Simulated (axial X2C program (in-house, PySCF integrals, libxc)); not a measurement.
Run report: LrLi⁻, relativistic diatomic calculation

LrLi⁻. The reference is closed-shell LrLi; the roots are the vertical energy changes on adding an electron to it, which gives states of LrLi⁻. The distance is the PBE0 minimum at charge 0. Computed at this level: EOM-EA-CCSD, two-component X2C with atomic mean-field Coulomb and Gaunt terms, Lr dyall-cv3z, Li dyall-acv3z (cores contracted) (axial X2C program (in-house, PySCF integrals, libxc)).

Key numbers:

- outcome: converged
- HF energy of the reference LrLi: −37651.57293 hartree
- MP2 energy of the reference LrLi: −37652.29358 hartree
- CCSD energy of the reference LrLi (with the MP2 share of the virtual spinors left out of the coupled-cluster step): −37652.25463 hartree
- CCSD(T) energy of the reference LrLi: −37652.26183 hartree
- T1 diagnostic (spinor form; for a closed shell √2 times the usual value): 0.015
- hardware: 1 thread of Intel Xeon @ 3.00GHz (Skylake/Cascade Lake), 64 GiB of memory available, shared host
- wall time: 37 s
- peak memory: 1.1 GiB

The input:
```
{"zs": [103, 3], "q": -1, "bas": ["dyall-cv3z", "dyall-acv3z"], "r0": 2.94, "eom": "ea", "thr": -1.0, "nmax": 92, "grid": [1, 0.96, 1.045, 0.92, 1.09, 1.15], "rq": 0}
```

The line is the task of a batch: nuclear charges, charge, bases, a first guess of the distance and further settings. This report covers the levels named above. The log is that of the reference distance 3.291 Å.

The run was one of a batch that the task file lists, launched with:
```bash
python <driver script> task.json out
```

Output:
```
two-component X2C + atomic mean field  HF
basis functions 266  fitting functions 1192  grid points 5087
iter        total energy     max residual
   1     -37651.523591346     1.67e+00
   2     -37651.570522789     1.38e-02
   3     -37651.571489723     1.16e-02
   4     -37651.572478937     1.73e-03
   5     -37651.572709655     7.46e-04
   6     -37651.572827805     5.50e-04
   7     -37651.572894123     2.37e-04
   8     -37651.572919956     1.70e-04
   9     -37651.572927469     1.14e-04
  10     -37651.572929762     6.20e-05
  11     -37651.572930240     3.76e-05
  12     -37651.572930512     1.11e-05
  13     -37651.572930544     5.21e-06
  14     -37651.572930551     2.56e-06
  15     -37651.572930552     8.88e-07
converged
one-electron -50956.86937232  Coulomb 13898.65261509  exact exchange -597.13631071  xc functional 0.00000000  nuclear repulsion 49.68573630  atomic mean-field constant -45.90559892
correlated 18  virtual 338  natural virtual 84  E(MP2) -0.720650663  MP2 remainder -0.154804193
iter   CCSD correlation   residual
   1     -0.508776361   1.87e-01
   2     -0.529273704   8.85e-02
   3     -0.526348522   4.01e-02
   4     -0.526489340   1.68e-02
   5     -0.526962571   7.54e-03
   6     -0.526915523   4.20e-03
   7     -0.526866011   1.80e-03
   8     -0.526914237   9.82e-04
   9     -0.526885776   5.28e-04
  10     -0.526893839   2.60e-04
  11     -0.526891548   1.50e-04
  12     -0.526891308   8.99e-05
  13     -0.526891150   6.05e-05
  14     -0.526890721   4.09e-05
  15     -0.526890890   2.62e-05
  16     -0.526890879   1.63e-05
(T) -0.007207064382029017  T1 0.0149  D1 0.0412  max T2 0.070
EOM-EA-CCSD roots
2*Omega      energy/Eh   energy/eV  one-particle weight
    1      -0.01075062     -0.2925      0.909
    1       0.00356123      0.0969      0.947
    1       0.00815873      0.2220      0.986
    1       0.01101413      0.2997      0.974
    1       0.01472903      0.4008      0.894
    3      -0.00043707     -0.0119      0.928
    3       0.01306933      0.3556      0.963
    3       0.02318264      0.6308      0.874
    3       0.03664058      0.9970      0.577
    5       0.04257503      1.1585      0.038
    5       0.05180558      1.4097      0.609
    7       0.06552694      1.7831      0.000
```

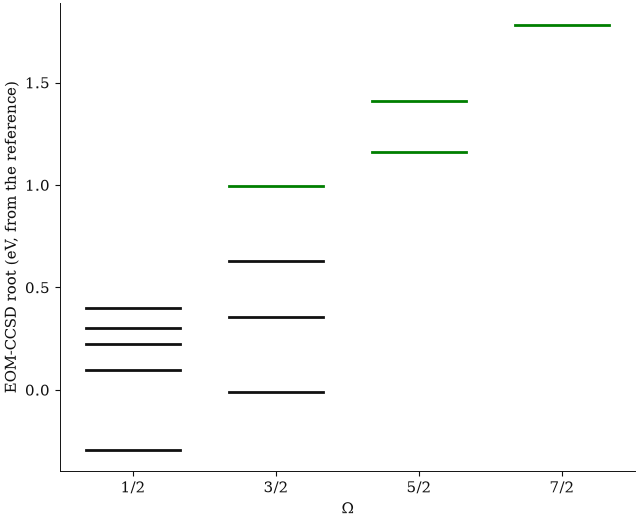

*EOM-CCSD roots by Ω at 3.29 Å; roots whose one-particle weight is under 0.8 have the second colour.*

The lowest has Ω = 1/2 and lies at −0.293 eV, with one-particle weight 0.91. 4 of the 12 roots are less well described at this level.
